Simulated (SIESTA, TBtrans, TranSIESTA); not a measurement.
# Transport through 4 layers of NaF(001) between Nb(100) leads (relaxed at zero bias, lead layers held)

Which level of theory is enough for the transmission of 4 layers of NaF(001) between Nb(100) leads (relaxed at zero bias, lead layers held)? The current runs along the third cell vector; the first and last atoms are layers of the leads.

Calculated with SIESTA 5.4.2, TranSIESTA 5.4.2 and TBtrans 5.4.2; PBE, numerical atomic orbitals (DZP), PseudoDojo norm-conserving files converted to PSML; other levels are named step by step, in the first sound run; inputs show where later runs differ.

### 1. The starting structure

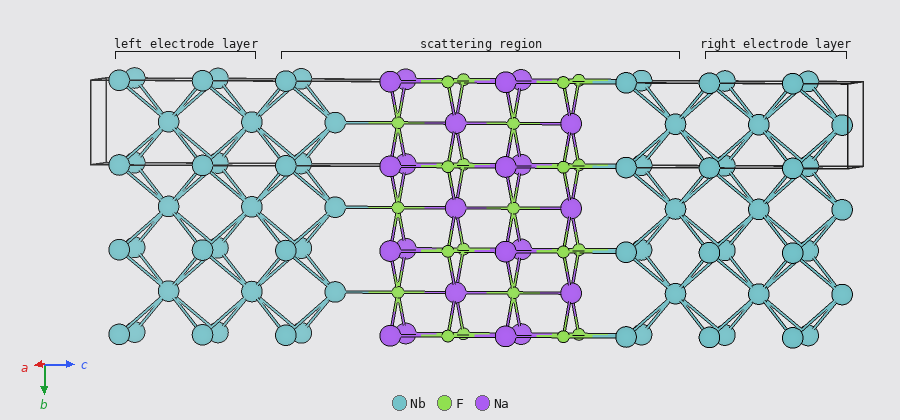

The starting structure, seen from the side, with the c axis across the page (niobium teal, fluorine green, sodium purple). 1×3×1 cells are drawn. Some periodic images of atoms are drawn too.

The cell holds 20 atoms: 12 Nb, 4 F and 4 Na. Its edges and angles: a = 3.320 Å, b = 3.320 Å, c = 30.160 Å, α = 90.0°, β = 90.0°, γ = 90.0°. Regions: left electrode layer, 4 atoms (4 Nb); scattering region, 12 atoms (4 Nb, 4 F and 4 Na); right electrode layer, 4 atoms (4 Nb). The structure's axis is c.

### 2. Relaxing the channel

The cell was put together by a script, and a conductance hangs on how the channel binds, so the channel relaxes first, in a cell of fixed length. The input lists the atoms that are held; the electrode layers are among them, since they must match the electrode run.

Contents of RELAX.fdf:

```
SystemLabel RELAX
NumberOfAtoms 20
NumberOfSpecies 3
%block ChemicalSpeciesLabel
  1 41 Nb
  2 9 F
  3 11 Na
%endblock ChemicalSpeciesLabel
LatticeConstant 1.0 Ang
%block LatticeVectors
  3.320000 0.000000 0.000000
  0.000000 3.320000 0.000000
  0.000000 0.000000 30.160000
%endblock LatticeVectors
AtomicCoordinatesFormat Ang
%block AtomicCoordinatesAndAtomicSpecies
  0.000000 0.000000 0.830000 1
  1.660000 1.660000 2.490000 1
  0.000000 0.000000 4.150000 1
  1.660000 1.660000 5.810000 1
  0.000000 0.000000 7.470000 1
  1.660000 1.660000 9.130000 1
  1.660000 1.660000 11.630000 2
  0.000000 0.000000 11.630000 3
  0.000000 0.000000 13.930000 2
  1.660000 1.660000 13.930000 3
  1.660000 1.660000 16.230000 2
  0.000000 0.000000 16.230000 3
  0.000000 0.000000 18.530000 2
  1.660000 1.660000 18.530000 3
  0.000000 0.000000 21.030000 1
  1.660000 1.660000 22.690000 1
  0.000000 0.000000 24.350000 1
  1.660000 1.660000 26.010000 1
  0.000000 0.000000 27.670000 1
  1.660000 1.660000 29.330000 1
%endblock AtomicCoordinatesAndAtomicSpecies
XC.Functional GGA
XC.Authors PBE
PAO.BasisSize DZP
PAO.EnergyShift 0.01 Ry
PAO.SplitNorm 0.15
Mesh.Cutoff 250 Ry
ElectronicTemperature 800 K
Spin non-polarized
MaxSCFIterations 70
SCF.MustConverge true
SCF.DM.Tolerance 0.001
SCF.H.Tolerance 0.01 eV
SCF.Mixer.Method Pulay
SCF.Mixer.Weight 0.05
SCF.Mixer.History 10
WriteMullikenPop 1
%block kgrid.MonkhorstPack
  6 0 0 0.0
  0 6 0 0.0
  0 0 2 0.0
%endblock kgrid.MonkhorstPack
Diag.ParallelOverK true
MD.TypeOfRun Broyden
MD.Steps 16
MD.MaxForceTol 0.08 eV/Ang
MD.MaxDispl 0.15 Ang
Geometry.Must.Converge false
WriteForces true
WriteMDXmol true
%block Geometry.Constraints
  atom [1 -- 4]
  atom [17 -- 20]
%endblock Geometry.Constraints
```

Started as:

```
$ OMP_NUM_THREADS=1 mpirun -n 4 siesta RELAX.fdf > relax.out
```

The program printed:

```text
[set-up: chosen lines alone; mixer, timer, moment and ruler lines and repeats of a warning are left out throughout]
                           *  WELCOME TO SIESTA  *
reinit: Reading from file RELAX.fdf
reinit: System Label: RELAX
Semicore shell(s) with  8 electrons included in the valence for Nb
Semicore shell(s) with  8 electrons included in the valence for Na
%block PAO.Basis                 # Define Basis set
# WARNING: This information might be incomplete!
Nb                    5                    # Species label, number of l-shells
 n=4   0   1                         # n, l, Nzeta
   3.051
   1.000
 n=5   0   2                         # n, l, Nzeta
   7.969      5.996
   1.000      1.000
 n=4   1   1                         # n, l, Nzeta
   3.497
   1.000
 n=5   1   1                         # n, l, Nzeta
   7.969
   1.000
 n=4   2   2                         # n, l, Nzeta
   6.142      4.248
   1.000      1.000
F                     2                    # Species label, number of l-shells
 n=2   0   2                         # n, l, Nzeta
   3.215      2.050
   1.000      1.000
 n=2   1   2 P   1                   # n, l, Nzeta, Polarization, NzetaPol
   3.929      2.489
   1.000      1.000
Na                    4                    # Species label, number of l-shells
 n=2   0   1                         # n, l, Nzeta
   2.609
   1.000
 n=3   0   2                         # n, l, Nzeta
   8.808      6.635
   1.000      1.000
 n=2   1   1                         # n, l, Nzeta
   3.003
   1.000
 n=3   1   1                         # n, l, Nzeta
   8.808
   1.000
%endblock PAO.Basis
siesta: System type = bulk
initatomlists: Number of atoms, orbitals, and projectors:     20   316   300
redata: Spin configuration                          = none
redata: Mesh Cutoff                                 =   250.0000 Ry
redata: Max. number of SCF Iter                     =       70
Total number of electrons:   220.000000
siesta: k-grid: Number of k-points = 46
  [ 1 -- 4 ]
  [ 17 -- 20 ]
                        Begin Broyden opt. move =      0
Attempting to read DM from file... Failed...
InitMesh: MESH = 32 x 32 x 288 = 294912
InitMesh: Mesh cutoff (required, used) =   250.000   252.014 Ry
[...]
iscf     Eharris(eV)        E_KS(eV)     FreeEng(eV)     dDmax    Ef(eV) dHmax(eV)
   scf:    1   -27784.381817   -27932.414862   -27932.603340  0.519464 -2.982836 42.423506
   scf:    2   -22064.964983   -26185.711965   -26185.961944  1.112824 -2.365889328.725377
   scf:    3   -27959.679566   -27980.833425   -27981.067038  0.965662 -2.955550 10.982232
   scf:    4   -27960.233836   -27975.936307   -27976.211144  0.091519 -3.035119 27.384298
   scf:    5   -27981.805830   -27979.575568   -27979.873504  0.142260 -3.287059 24.731833
   scf:    6   -27980.383183   -27988.658444   -27988.893915  0.128230 -3.481630  8.079067
   scf:    7   -27700.710217   -27902.915307   -27903.219438  0.250522 -4.000232 63.831696
   scf:    8   -27829.747627   -27867.759382   -27868.064105  0.040554 -4.009779 75.321699
   scf:    9   -27416.528996   -27879.777981   -27879.986050  0.546729 -4.017417 71.026530
   scf:   10   -27905.433186   -27892.813159   -27893.023622  0.011063 -4.004318 66.999732
   scf:   11   -28027.087236   -27979.587332   -27979.817818  0.123152 -3.885644 26.562558
   scf:   12   -27993.071701   -27986.982937   -27987.224237  0.025228 -3.866377 18.627929
[... 265 or more further cycles, with the geometry moves between them ...]
   scf:    7   -27990.071777   -27989.638713   -27989.917214  0.006555 -4.000543 15.815065
   scf:    8   -27994.929535   -27992.682607   -27992.952760  0.015775 -3.987688  9.207471
   scf:    9   -27990.874514   -27991.848204   -27992.122033  0.015307 -3.941509 11.462132
   scf:   10   -27994.180627   -27993.136306   -27993.405253  0.012860 -3.942693  7.881292
   scf:   11   -27994.631500   -27994.214015   -27994.475417  0.017600 -3.919352  1.960727
   scf:   12   -27992.255091   -27993.456187   -27993.723836  0.016674 -3.915919  6.758468
   scf:   13   -27994.523263   -27994.288912   -27994.550991  0.013380 -3.842239  1.061710
   scf:   14   -27994.307078   -27994.316659   -27994.576948  0.005245 -3.848761  0.232686
   scf:   15   -27994.316249   -27994.317200   -27994.577847  0.000872 -3.844159  0.066217
   scf:   16   -27994.317188   -27994.317210   -27994.577848  0.000374 -3.847979  0.060202
   scf:   17   -27994.317381   -27994.317364   -27994.577923  0.000329 -3.845956  0.017296
   scf:   18   -27994.317317   -27994.317347   -27994.577931  0.000127 -3.846504  0.009433
SCF Convergence by DM+H criterion
max |DM_out - DM_in|         :     0.0001265044
max |H_out - H_in|      (eV) :     0.0094334251
SCF cycle converged after 18 iterations
[...]
siesta: E_KS(eV) =           -27994.3173
[...]
Max    0.025362    constrained
[...]
outcoor: Relaxed atomic coordinates (Ang):
[...]
siesta: Final energy (eV):
siesta:  Band Struct. =   -5849.796221
siesta:       Kinetic =   10705.738054
siesta:       Hartree =    7014.288192
siesta:         Edftu =       0.000000
siesta:       Eso     =       0.000000
siesta:    Ext. field =       0.000000
siesta:         Exch. =   -5242.185542
siesta:         Corr. =    -371.468210
siesta:     Bulk bias =       0.000000
siesta:   Exch.-corr. =   -5613.653752
siesta:  Ion-electron =  -25714.471491
siesta:       Ion-ion =  -14386.218351
siesta:       Ekinion =       0.000000
siesta: D3 dispersion =       0.000000
siesta:         Total =  -27994.317347
siesta:         Fermi =      -3.846504
siesta: Atomic forces (eV/Ang):
siesta:      1   -0.000000   -0.000000   -0.083246
siesta:      2    0.000000    0.000000    0.169151
siesta:      3    0.000000   -0.000000   -0.377890
siesta:      4   -0.000000   -0.000000    0.291197
siesta:      5    0.000000    0.000000   -0.002064
siesta:      6   -0.000000   -0.000000    0.000838
siesta:      7    0.000001    0.000001   -0.013826
siesta:      8   -0.000001   -0.000002    0.010972
siesta:      9   -0.000001    0.000000    0.024321
siesta:     10   -0.000001    0.000000   -0.005909
siesta:     11   -0.000000    0.000000   -0.025362
siesta:     12   -0.000001    0.000002    0.007409
siesta:     13    0.000000    0.000001    0.014471
siesta:     14   -0.000000   -0.000001   -0.013046
siesta:     15    0.000000    0.000000   -0.003232
siesta:     16   -0.000001   -0.000001    0.001788
siesta:     17    0.000000    0.000001   -0.292784
siesta:     18   -0.000000   -0.000000    0.377957
siesta:     19    0.000000   -0.000000   -0.168045
siesta:     20    0.000000    0.000000    0.084754
siesta: ----------------------------------------
siesta:    Tot   -0.000002    0.000002   -0.002547
[...]
WARNING: BASIS_ENTHALPY and BASIS_HARRIS_ENTHALPY files are deprecated. They will be removed in future releases.
[...]
Mulliken Atomic Populations:
Atom #   charge [q] valence [e]  Species
     1     0.002232   12.997768  Nb
     2     0.003104   12.996896  Nb
     3    -0.009343   13.009343  Nb
     4     0.006971   12.993029  Nb
     5    -0.040491   13.040491  Nb
     6     0.046920   12.953080  Nb
     7    -0.354627    7.354627  F
     8     0.337460    8.662540  Na
     9    -0.422860    7.422860  F
    10     0.430830    8.569170  Na
    11    -0.422878    7.422878  F
    12     0.430778    8.569222  Na
    13    -0.354690    7.354690  F
    14     0.337263    8.662737  Na
    15     0.047100   12.952900  Nb
    16    -0.040543   13.040543  Nb
    17     0.006868   12.993132  Nb
    18    -0.009332   13.009332  Nb
    19     0.002964   12.997036  Nb
    20     0.002274   12.997726  Nb
--------------------
 Total    -0.000000
[...]
Job completed
Job completed
```

Elapsed: 13 min, on 4 MPI ranks of Arm Neoverse V2, shared host; peak memory 1.1 GiB.

Step by step:

```
step  energy less that of the first step (eV)
   1                                   0.0000
   2                                  -0.0683
   3                                  -0.1978
   4                                  -0.1893
   5                                  -0.2247
   6                                  -0.2185
   7                                  -0.2230
   8                                  -0.1978
   9                                  -0.2222
  10                                  -0.1632
  11                                  -0.2246
  12                                  -0.2200
  13                                  -0.2390
  14                                  -0.2280
  15                                  -0.2203
  16                                  -0.2437
```

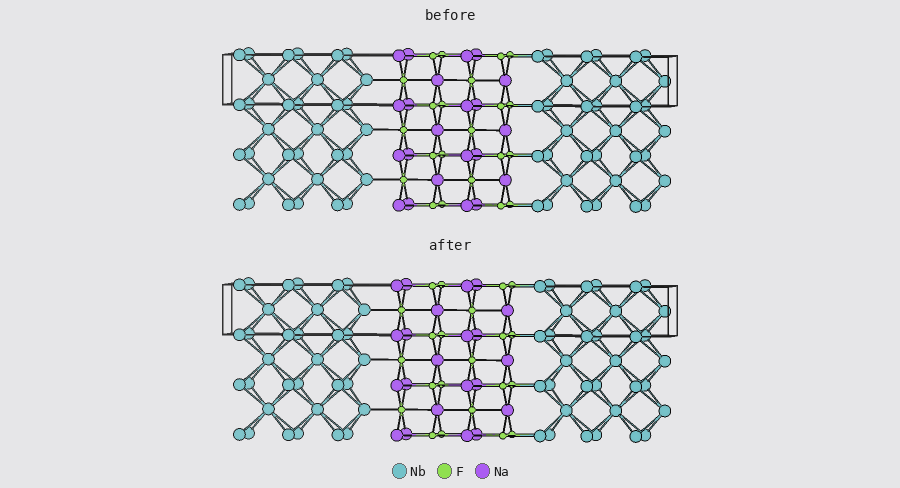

Before and after, at one scale.

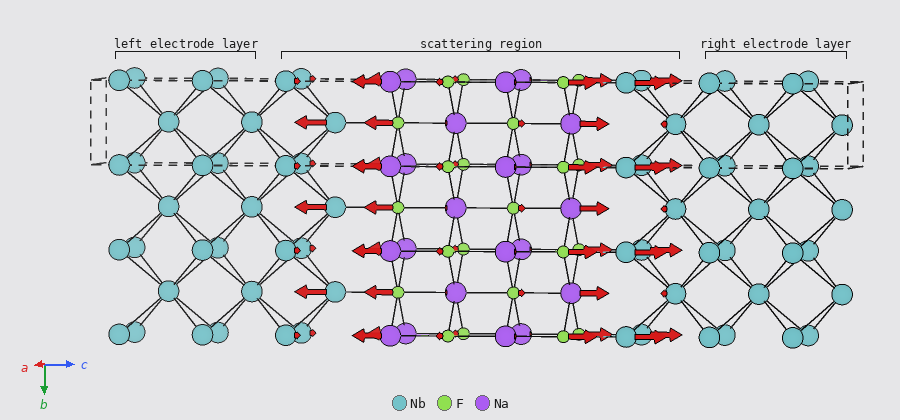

Displacements in the relaxation, exaggerated; the longest in the cell stands for 0.15 Å. 1×3×1 cells are drawn. Some periodic images of atoms are drawn too.

The atoms that moved most (Å):

```
atom     dx     dy      dz  length
 Nb6  0.000  0.000  -0.154   0.154
Nb15  0.000  0.000   0.154   0.154
 Na8  0.000  0.000  -0.142   0.142
Na14  0.000  0.000   0.141   0.141
  F7  0.000  0.000  -0.139   0.139
 F13  0.000  0.000   0.138   0.138
  F9  0.000  0.000  -0.035   0.035
 F11  0.000  0.000   0.034   0.034
```

The relaxed structure:

```xyz
20
Lattice="3.3200 0.0000 0.0000 0.0000 3.3200 0.0000 0.0000 0.0000 30.1600" Properties=species:S:1:pos:R:3 pbc="T T T"
Nb    0.0000    0.0000    0.8300
Nb    1.6600    1.6600    2.4900
Nb    0.0000    0.0000    4.1500
Nb    1.6600    1.6600    5.8100
Nb    0.0000    0.0000    7.5005
Nb    1.6600    1.6600    8.9758
F     1.6600    1.6600   11.4906
Na    0.0000    0.0000   11.4881
F     0.0000    0.0000   13.8950
Na    1.6600    1.6600   13.9184
F     1.6600    1.6600   16.2642
Na    0.0000    0.0000   16.2414
F     0.0000    0.0000   18.6680
Na    1.6600    1.6600   18.6714
Nb    0.0000    0.0000   21.1841
Nb    1.6600    1.6600   22.6595
Nb    0.0000    0.0000   24.3500
Nb    1.6600    1.6600   26.0100
Nb    0.0000    0.0000   27.6700
Nb    1.6600    1.6600   29.3300
```

This step gave:

- free energy: -27994.5779 eV
- Fermi energy: -3.847 eV
- orbitals: 316
- largest force component on a free atom: 0.02536 eV/Å
- geometry steps: 17

The path lists 16 of the run's 17 geometries; the energy of the last one is missing from the table. From the first geometry to the last the energy changes by -0.262 eV.

### 3. One principal layer of the lead

This step: PBE, numerical atomic orbitals (DZP), PseudoDojo norm-conserving files converted to PSML; periodic bulk run (SIESTA 5.4.2).

System of this step: principal layer of the lead. Symmetry: Im-3m, No. 229, cubic system. The conventional cell has a = 3.320 Å, b = 3.320 Å, c = 3.320 Å, α = 90.00°, β = 90.00°, γ = 90.00°. Nearest to Nb lie 8 Nb at 2.88 Å.

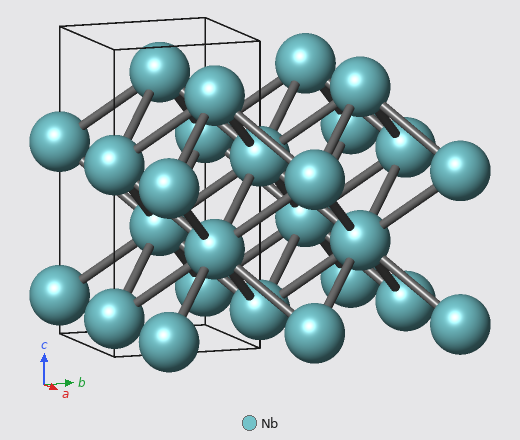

The cell of this step (niobium teal). 2×2×1 cells are drawn. Some periodic images of atoms are drawn too.

First the electrode alone: a periodic run of one principal layer, saved for the self-energies. Its Fermi level is the reference for all that follows.

Contents of ELEC.fdf:

```
SystemLabel ELEC
NumberOfAtoms 4
NumberOfSpecies 3
%block ChemicalSpeciesLabel
  1 41 Nb
  2 9 F
  3 11 Na
%endblock ChemicalSpeciesLabel
LatticeConstant 1.0 Ang
%block LatticeVectors
  3.320000 0.000000 0.000000
  0.000000 3.320000 0.000000
  0.000000 0.000000 6.640000
%endblock LatticeVectors
AtomicCoordinatesFormat Ang
%block AtomicCoordinatesAndAtomicSpecies
  0.000000 0.000000 0.830000 1
  1.660000 1.660000 2.490000 1
  0.000000 0.000000 4.150000 1
  1.660000 1.660000 5.810000 1
%endblock AtomicCoordinatesAndAtomicSpecies
XC.Functional GGA
XC.Authors PBE
PAO.BasisSize DZP
PAO.EnergyShift 0.01 Ry
PAO.SplitNorm 0.15
Mesh.Cutoff 300 Ry
ElectronicTemperature 300 K
Spin non-polarized
MaxSCFIterations 200
SCF.MustConverge true
SCF.DM.Tolerance 0.0001
SCF.H.Tolerance 0.001 eV
SCF.Mixer.Method Pulay
SCF.Mixer.Weight 0.05
SCF.Mixer.History 10
WriteMullikenPop 1
%block kgrid.MonkhorstPack
  8 0 0 0.0
  0 8 0 0.0
  0 0 14 0.0
%endblock kgrid.MonkhorstPack
Diag.ParallelOverK true
TS.HS.Save true
TS.DE.Save true
```

Started as:

```
$ OMP_NUM_THREADS=1 mpirun -n 4 siesta ELEC.fdf > dzp.lead.out
```

The program printed:

```text
[set-up: chosen lines alone; mixer, timer, moment and ruler lines and repeats of a warning are left out throughout]
                           *  WELCOME TO SIESTA  *
reinit: Reading from file ELEC.fdf
reinit: System Label: ELEC
Semicore shell(s) with  8 electrons included in the valence for Nb
Semicore shell(s) with  8 electrons included in the valence for Na
%block PAO.Basis                 # Define Basis set
# WARNING: This information might be incomplete!
Nb                    5                    # Species label, number of l-shells
 n=4   0   1                         # n, l, Nzeta
   3.051
   1.000
 n=5   0   2                         # n, l, Nzeta
   7.969      5.996
   1.000      1.000
 n=4   1   1                         # n, l, Nzeta
   3.497
   1.000
 n=5   1   1                         # n, l, Nzeta
   7.969
   1.000
 n=4   2   2                         # n, l, Nzeta
   6.142      4.248
   1.000      1.000
F                     2                    # Species label, number of l-shells
 n=2   0   2                         # n, l, Nzeta
   3.215      2.050
   1.000      1.000
 n=2   1   2 P   1                   # n, l, Nzeta, Polarization, NzetaPol
   3.929      2.489
   1.000      1.000
Na                    4                    # Species label, number of l-shells
 n=2   0   1                         # n, l, Nzeta
   2.609
   1.000
 n=3   0   2                         # n, l, Nzeta
   8.808      6.635
   1.000      1.000
 n=2   1   1                         # n, l, Nzeta
   3.003
   1.000
 n=3   1   1                         # n, l, Nzeta
   8.808
   1.000
%endblock PAO.Basis
siesta: System type = bulk
initatomlists: Number of atoms, orbitals, and projectors:      4    76    72
redata: Spin configuration                          = none
redata: Mesh Cutoff                                 =   300.0000 Ry
redata: Max. number of SCF Iter                     =      200
Total number of electrons:    52.000000
siesta: k-grid: Number of k-points = 488
Attempting to read DM from file... Failed...
InitMesh: MESH = 36 x 36 x 72 = 93312
InitMesh: Mesh cutoff (required, used) =   300.000   324.961 Ry
[...]
iscf     Eharris(eV)        E_KS(eV)     FreeEng(eV)     dDmax    Ef(eV) dHmax(eV)
   scf:    1    -6754.070639    -6773.081475    -6773.093481  0.526254 -3.114716  5.686285
   scf:    2    -6774.182425    -6773.636657    -6773.648415  0.037986 -3.201738  5.223705
   scf:    3    -6778.350774    -6776.643032    -6776.654713  0.345090 -4.168446  0.108841
   scf:    4    -6776.640636    -6776.643887    -6776.656097  0.016405 -4.121318  0.179171
   scf:    5    -6776.647323    -6776.646011    -6776.658096  0.006923 -4.192911  0.007949
   scf:    6    -6776.646003    -6776.646008    -6776.658097  0.000390 -4.187787  0.004258
   scf:    7    -6776.646025    -6776.646017    -6776.658099  0.000296 -4.189107  0.000331
mix: Pulay -- inversion failed, > SVD [rank/size] 3 / 6
   scf:    8    -6776.646017    -6776.646017    -6776.658099  0.000004 -4.189087  0.000284
SCF Convergence by DM+H criterion
max |DM_out - DM_in|         :     0.0000039908
max |H_out - H_in|      (eV) :     0.0002842325
SCF cycle converged after 8 iterations
[...]
siesta: E_KS(eV) =            -6776.6460
[...]
Max    0.000000    constrained
[...]
siesta: Final energy (eV):
siesta:  Band Struct. =   -1416.635031
siesta:       Kinetic =    1967.028169
siesta:       Hartree =     814.526539
siesta:         Edftu =       0.000000
siesta:       Eso     =       0.000000
siesta:    Ext. field =       0.000000
siesta:         Exch. =   -1319.480680
siesta:         Corr. =     -99.450600
siesta:     Bulk bias =       0.000000
siesta:   Exch.-corr. =   -1418.931280
siesta:  Ion-electron =   -3940.577686
siesta:       Ion-ion =   -4198.691760
siesta:       Ekinion =       0.000000
siesta: D3 dispersion =       0.000000
siesta:         Total =   -6776.646017
siesta:         Fermi =      -4.189087
[...]
WARNING: BASIS_ENTHALPY and BASIS_HARRIS_ENTHALPY files are deprecated. They will be removed in future releases.
[...]
Mulliken Atomic Populations:
Atom #   charge [q] valence [e]  Species
     1     0.000000   13.000000  Nb
     2    -0.000000   13.000000  Nb
     3     0.000000   13.000000  Nb
     4    -0.000000   13.000000  Nb
--------------------
 Total     0.000000
[...]
Job completed
Job completed
```

Run time: 12 s. Hardware: 4 MPI ranks; peak memory 0.76 GiB.

Numbers from this step:

| Quantity | Value |
| --- | --- |
| free energy | -6776.6581 eV |
| Fermi energy | -4.189 eV |
| orbitals | 76 |
| largest coupling past the next principal layer | 0 eV |

SIESTA lists orbital radii in bohr. The longest on the lead's atoms, 7.97 bohr, is 4.22 Å, so two such orbitals overlap up to 8.43 Å; the nearest atoms of layers two apart are 8.63 Å apart. The projectors of the pseudopotentials let the Hamiltonian reach a little farther than the overlap.

A principal layer may touch only the next one. The stored Hamiltonian has no element past the next layer.

(Part 1 of 4 ends here.)

[Logs are printed without paths, hosts, clocks, repeated set-up lines and the standing remarks that a program may print on its own settings, such as how far it seeks lower states.]

[Hosts, paths, dates, database ids (printed as entryN), source tags and the programs' standing remarks are cut or masked in the printed files.]

[The hand estimate by Mott's formula is printed only where it lies within 25 % of the full integral.]
